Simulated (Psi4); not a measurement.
**Run report: C$_{2}$HF$_{2}$, property calculation (part 1 of 2)**

The run: property calculation of C$_{2}$HF$_{2}$, multiplicity 2. Method and program: OMP2/2ZaPa-NR, UHF (Psi4 1.11).

The geometry comes from this level: PBE0-D4/def2-TZVP.

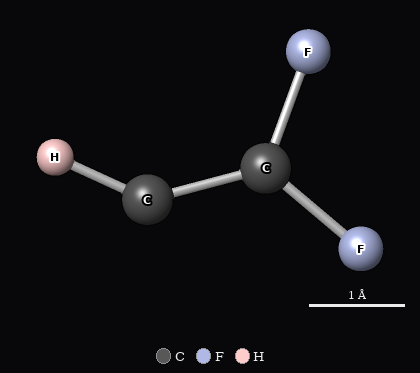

The structure as given in the input (ball-and-stick view, seen on its broad side).

Input file (input.in):
```
memory 1.6 GB

molecule system {
  0 2
  C
  C 1 r2
  F 2 r3 1 a3
  F 2 r4 1 a4 3 d4
  H 1 r5 2 a5 3 d5

  r2 = 1.300606
  r3 = 1.313443
  a3 = 124.97595
  r4 = 1.320414
  a4 = 125.42075
  d4 = 179.99785
  r5 = 1.072189
  a5 = 140.61985
  d5 = -179.99931
  no_reorient
  no_com
}

set basis 2ZaPa-NR
set reference uhf
set scf_type df
set freeze_core true
set mp2_type df

e_tot, wfn = energy('omp2', return_wfn=True)
oeprop(wfn, 'NO_OCCUPATIONS', 'QUADRUPOLE', title='OMP2')
print_variables()
```

Launched with:
```bash
psi4 -i input.in -o input.out -n 1
```

The program's output:
```
Psi4 1.11 release

    For method 'OMP2', SCF Algorithm Type (re)set to DISK_DF.

   => Loading Basis Set <=

    Name: 2ZAPA-NR
    Role: ORBITAL
    Keyword: BASIS

         ---------------------------------------------------------
                                   SCF
                              UHF Reference
                        1 Threads,   1525 MiB Core
         ---------------------------------------------------------

  ==> Geometry <==

    Molecular point group: c1
    Full point group: C1

    Geometry (in Angstrom), charge = 0, multiplicity = 2:

       Center              X                  Y                   Z               Mass
    ------------   -----------------  -----------------  -----------------  -----------------
         C           -0.000012306478    -0.010822259348    -1.476622805493    12.000000000000
         C           -0.000012306478    -0.010822259348    -0.176016805493    12.000000000000
         F           -0.000012306478    -1.087047907173     0.576891468610    18.998403162730
         F            0.000028071060     1.065206812871     0.589263904773    18.998403162730
         H           -0.000004114214     0.669441736243    -2.305374968662     1.007825032230

  Running in c1 symmetry.

  Rotational constants: A =      0.38936  B =      0.36664  C =      0.18883 [cm^-1]
  Rotational constants: A =  11672.74972  B =  10991.69094  C =   5660.99377 [MHz]
  Nuclear repulsion =  109.976061309616227

  Charge       = 0
  Multiplicity = 2
  Electrons    = 31
  Nalpha       = 16
  Nbeta        = 15

  ==> Algorithm <==

  SCF Algorithm Type is DISK_DF.
  DIIS enabled.
  MOM disabled.
  Fractional occupation disabled.
  Guess Type is SAD.
  Energy threshold   = 1.00e-08
  Density threshold  = 1.00e-08
  Integral threshold = 1.00e-12

  ==> Primary Basis <==

  Basis Set: 2ZAPA-NR
    Blend: 2ZAPA-NR
    Number of shells: 36
    Number of basis functions: 78
    Number of Cartesian functions: 82
    Spherical Harmonics?: true
    Max angular momentum: 2

   => Loading Basis Set <=

    Name: (2ZAPA-NR AUX)
    Role: JKFIT
    Keyword: DF_BASIS_SCF

  ==> Integral Setup <==

  ==> DiskDFJK: Density-Fitted J/K Matrices <==

    J tasked:                  Yes
    K tasked:                  Yes
    wK tasked:                  No
    Integrals threads:           1
    Memory [MiB]:             1144
    Algorithm:                Core
    Integral Cache:           SAVE
    Schwarz Cutoff:          1E-12
    Fitting Condition:       1E-10

   => Auxiliary Basis Set <=

  Basis Set: (2ZAPA-NR AUX)
    Blend: AUG-CC-PVTZ-JKFIT
    Number of shells: 134
    Number of basis functions: 462
    Number of Cartesian functions: 579
    Spherical Harmonics?: true
    Max angular momentum: 4

  Minimum eigenvalue in the overlap matrix is 3.1656618081E-04.
  Reciprocal condition number of the overlap matrix is 3.9571508353E-05.
    Using symmetric orthogonalization.

  ==> Pre-Iterations <==

  SCF Guess: Superposition of Atomic Densities via on-the-fly atomic UHF (no occupation information).

   -------------------------
    Irrep   Nso     Nmo
   -------------------------
     A         78      78
   -------------------------
    Total      78      78
   -------------------------

  ==> Iterations <==

                           Total Energy        Delta E     RMS |[F,P]|

   @DF-UHF iter SAD:  -274.36944961784826   -2.74369e+02   0.00000e+00
   @DF-UHF iter   1:  -275.08859558470243   -7.19146e-01   4.85297e-03 DIIS/ADIIS
   @DF-UHF iter   2:  -275.14803717999769   -5.94416e-02   2.36267e-03 DIIS/ADIIS
   @DF-UHF iter   3:  -275.16248693584021   -1.44498e-02   5.66663e-04 DIIS/ADIIS
   @DF-UHF iter   4:  -275.16492178431713   -2.43485e-03   2.38528e-04 DIIS/ADIIS
   @DF-UHF iter   5:  -275.16564012856907   -7.18344e-04   1.68017e-04 DIIS/ADIIS
   @DF-UHF iter   6:  -275.16616931877087   -5.29190e-04   1.43160e-04 DIIS/ADIIS
   @DF-UHF iter   7:  -275.16673836191410   -5.69043e-04   1.27255e-04 DIIS/ADIIS
   @DF-UHF iter   8:  -275.16781006053225   -1.07170e-03   8.76783e-05 DIIS
   @DF-UHF iter   9:  -275.16841519519437   -6.05135e-04   2.87013e-05 DIIS
   @DF-UHF iter  10:  -275.16839587452637    1.93207e-05   2.21845e-05 DIIS
   @DF-UHF iter  11:  -275.16842241564706   -2.65411e-05   4.53905e-06 DIIS
   @DF-UHF iter  12:  -275.16842263081787   -2.15171e-07   1.63866e-06 DIIS
   @DF-UHF iter  13:  -275.16842265825721   -2.74393e-08   5.03750e-07 DIIS
   @DF-UHF iter  14:  -275.16842266219595   -3.93874e-09   2.29413e-07 DIIS
   @DF-UHF iter  15:  -275.16842266246937   -2.73417e-10   7.73055e-08 DIIS
   @DF-UHF iter  16:  -275.16842266252991   -6.05382e-11   3.12243e-08 DIIS
   @DF-UHF iter  17:  -275.16842266255657   -2.66596e-11   9.65703e-09 DIIS
  Energy and wave function converged.

  ==> Post-Iterations <==

   @Spin Contamination Metric:   1.559196396E-01
   @S^2 Expected:                7.500000000E-01
   @S^2 Observed:                9.059196396E-01
   @S   Expected:                5.000000000E-01
   @S   Observed:                5.000000000E-01

    Orbital Energies [Eh]
    ---------------------

    Alpha Occupied:

       1A    -26.343462     2A    -26.342785     3A    -11.426878
       4A    -11.293988     5A     -1.710855     6A     -1.645555
       7A     -1.099461     8A     -0.892204     9A     -0.813303
      10A     -0.768134    11A     -0.757263    12A     -0.686384
      13A     -0.674512    14A     -0.667413    15A     -0.478530
      16A     -0.435408

    Alpha Virtual:

      17A      0.037773    18A      0.079509    19A      0.101981
      20A      0.106078    21A      0.120030    22A      0.124210
      23A      0.131732    24A      0.172457    25A      0.212390
      26A      0.240762    27A      0.281349    28A      0.301735
      29A      0.306892    30A      0.331631    31A      0.372367
      32A      0.373220    33A      0.385465    34A      0.434097
      35A      0.452277    36A      0.472873    37A      0.538716
      38A      0.621093    39A      0.804697    40A      0.841182
      41A      0.895884    42A      0.896337    43A      0.923217
      44A      1.027024    45A      1.106952    46A      1.131573
      47A      1.254164    48A      1.283791    49A      1.352274
      50A      1.483961    51A      1.587243    52A      1.783281
      53A      1.819357    54A      1.824236    55A      1.857881
      56A      1.862084    57A      1.902575    58A      1.930703
      59A      1.985837    60A      2.000554    61A      2.141653
      62A      2.320261    63A      2.389664    64A      2.499527
      65A      2.627352    66A      2.809522    67A      2.821096
      68A      3.234780    69A      4.064158    70A      4.073915
      71A      4.079219    72A      4.100968    73A      4.225171
      74A      4.300914    75A      4.340990    76A      4.649708
      77A      4.729038    78A      4.894070

    Beta Occupied:

       1A    -26.343428     2A    -26.342105     3A    -11.439797
       4A    -11.258130     5A     -1.712033     6A     -1.643236
       7A     -1.052459     8A     -0.871832     9A     -0.798842
      10A     -0.782874    11A     -0.733581    12A     -0.702905
      13A     -0.668092    14A     -0.654303    15A     -0.404686

    Beta Virtual:

      16A      0.037448    17A      0.045868    18A      0.081269
      19A      0.095589    20A      0.120880    21A      0.123450
      22A      0.132506    23A      0.147109    24A      0.175054
      25A      0.227706    26A      0.252176    27A      0.286075
      28A      0.302139    29A      0.317577    30A      0.342015
      31A      0.371570    32A      0.375874    33A      0.386704
      34A      0.432565    35A      0.454994    36A      0.488711
      37A      0.555689    38A      0.653635    39A      0.822415
      40A      0.859472    41A      0.899544    42A      0.931407
      43A      0.984828    44A      1.045604    45A      1.114685
      46A      1.153031    47A      1.276543    48A      1.309595
      49A      1.380363    50A      1.565395    51A      1.608092
      52A      1.802580    53A      1.814237    54A      1.826593
      55A      1.853589    56A      1.861368    57A      1.906133
      58A      1.931666    59A      2.011107    60A      2.017050
      61A      2.155817    62A      2.323322    63A      2.411108
      64A      2.515516    65A      2.652770    66A      2.813849
      67A      2.824390    68A      3.252102    69A      4.061344
      70A      4.072322    71A      4.076463    72A      4.098777
      73A      4.230836    74A      4.297849    75A      4.339380
      76A      4.652365    77A      4.731021    78A      4.897957

    Final Occupation by Irrep:
              A
    DOCC [    15 ]
    SOCC [     1 ]
    NA   [    16 ]
    NB   [    15 ]

  @DF-UHF Final Energy:  -275.16842266255657

   => Energetics <=

    Nuclear Repulsion Energy =            109.9760613096162274
    One-Electron Energy =                -598.8445343614475860
    Two-Electron Energy =                 213.7000503892747645
    Total Energy =                       -275.1684226625566225

  UHF NO Occupations:
  HONO-2 :   14  A 1.9963283
  HONO-1 :   15  A 1.9248327
  HONO-0 :   16  A 1.0000000
  LUNO+0 :   17  A 0.0751673
  LUNO+1 :   18  A 0.0036717
  LUNO+2 :   19  A 0.0011979
  LUNO+3 :   20  A 0.0004886

Computation Completed

Properties will be evaluated at   0.000000,   0.000000,   0.000000 [a0]

Properties computed using the SCF density matrix

 Multipole Moments:

 ------------------------------------------------------------------------------------
     Multipole            Electronic (a.u.)      Nuclear  (a.u.)        Total (a.u.)
 ------------------------------------------------------------------------------------

 L = 1.  Multiply by 2.5417464519 to convert [e a0] to [Debye]
 Dipole X            :          0.0000109           -0.0000187           -0.0000079
 Dipole Y            :         -0.4237171            0.6481851            0.2244680
 Dipole Z            :          2.5930036           -3.2613163           -0.6683127
 Magnitude           :                                                    0.7050019

 ------------------------------------------------------------------------------------

	total time  =          2 seconds =       0.03 minutes
  Constructing Basis Sets for DFOCC...

   => Loading Basis Set <=

    Name: (2ZAPA-NR AUX)
    Role: JKFIT
    Keyword: DF_BASIS_SCF

   => Loading Basis Set <=

    Name: (2ZAPA-NR AUX)
    Role: RIFIT
    Keyword: DF_BASIS_CC

  Module DFOCC Options:
  ----------------------------------------------------------------------------
  ACTIVE                        => (empty)
  BASIS_RELATIVISTIC            => (empty)
  BENCH                         => (empty)
  CC_DIIS_MAX_VECS              => (empty)
  CC_DIIS_MIN_VECS              => (empty)
  CC_LAMBDA                     => (empty)
  CC_MAXITER                    => (empty)
  CC_TYPE                       => (empty)
  CHOLESKY                      => FALSE           !
  CHOLESKY_TOLERANCE            => (empty)
  CI_TYPE                       => (empty)
  COMPUT_S2                     => (empty)
  CUBEPROP_BASIS_FUNCTIONS      => (empty)
  CUBEPROP_FILEPATH             => (empty)
  CUBEPROP_ISOCONTOUR_THRESHOLD => (empty)
  CUBEPROP_ORBITALS             => (empty)
  CUBEPROP_TASKS                => (empty)
  CUBIC_BASIS_TOLERANCE         => (empty)
  CUBIC_BLOCK_MAX_POINTS        => (empty)
  CUBIC_GRID_OVERAGE            => (empty)
  CUBIC_GRID_SPACING            => (empty)
  CUTOFF                        => (empty)
  DDX                           => (empty)
  DEBUG                         => (empty)
  DERTYPE                       => (empty)
  DF_BASIS_CC                   => (empty)
  DIE_IF_NOT_CONVERGED          => (empty)
  DKH_ORDER                     => (empty)
  DOCC                          => (empty)
  DO_DIIS                       => (empty)
  DO_LEVEL_SHIFT                => (empty)
  DO_SCS                        => FALSE           !
  DO_SOS                        => FALSE           !
  E3_SCALE                      => (empty)
  EKT_IP                        => (empty)
  EXTERNAL_POTENTIAL_SYMMETRY   => (empty)
  E_CONVERGENCE                 => 1e-06           !
  FREEZE_CORE                   => TRUE            !
  FREEZE_CORE_POLICY            => (empty)
  FROZEN_DOCC                   => (empty)
  FROZEN_UOCC                   => (empty)
  HESS_TYPE                     => (empty)
  INTEGRAL_CUTOFF               => (empty)
  INTEGRAL_PACKAGE              => (empty)
  LEVEL_SHIFT                   => (empty)
  LINEQ_SOLVER                  => (empty)
  LITERAL_CFOUR                 => (empty)
  LS_THC_BASIS_TOLERANCE        => (empty)
  LS_THC_DF                     => (empty)
  LS_THC_PRUNING_SCHEME         => (empty)
  LS_THC_RADIAL_POINTS          => (empty)
  LS_THC_SPHERICAL_POINTS       => (empty)
  LS_THC_S_EPSILON              => (empty)
  LS_THC_WEIGHTS_TOLERANCE      => (empty)
  MAT_NUM_COLUMN_PRINT          => (empty)
  MAX_MOGRAD_CONVERGENCE        => (empty)
  MAX_RADIAL_MOMENT             => (empty)
  MBIS_D_CONVERGENCE            => (empty)
  MBIS_MAXITER                  => (empty)
  MBIS_PRUNING_SCHEME           => (empty)
  MBIS_RADIAL_POINTS            => (empty)
  MBIS_SPHERICAL_POINTS         => (empty)
  MOLDEN_WITH_VIRTUAL           => (empty)
  MOLDEN_WRITE                  => (empty)
  MO_DIIS_NUM_VECS              => (empty)
  MO_MAXITER                    => (empty)
  MO_STEP_MAX                   => (empty)
  MP2_AMP_TYPE                  => (empty)
  MP2_OS_SCALE                  => (empty)
  MP2_SOS_SCALE                 => (empty)
  MP2_SOS_SCALE2                => (empty)
  MP2_SS_SCALE                  => (empty)
  MP2_TYPE                      => DF              !
  MP_TYPE                       => (empty)
  NAT_ORBS                      => FALSE           !
  NUM_FROZEN_DOCC               => (empty)
  NUM_FROZEN_UOCC               => (empty)
  NUM_GPUS                      => (empty)
  OCC_ORBS_PRINT                => (empty)
  OEPROP                        => (empty)
  OO_SCALE                      => (empty)
  OPT_METHOD                    => (empty)
  ORBITAL_OPTIMIZER_PACKAGE     => (empty)
  ORB_OPT                       => TRUE            !
  ORB_RESP_SOLVER               => (empty)
  ORTH_TYPE                     => (empty)
  PARENT_SYMMETRY               => (empty)
  PCG_BETA_TYPE                 => (empty)
  PCG_CONVERGENCE               => (empty)
  PCG_MAXITER                   => (empty)
  PCM                           => (empty)
  PE                            => (empty)
  PPL_TYPE                      => (empty)
  PRINT                         => (empty)
  PRINT_NOONS                   => (empty)
```

Run time: the Psi4 run behind this (5 atoms in its input) took 49 s of wall time on one thread of Intel Xeon Platinum 8259CL (Skylake/Cascade Lake). The host was shared with other jobs.
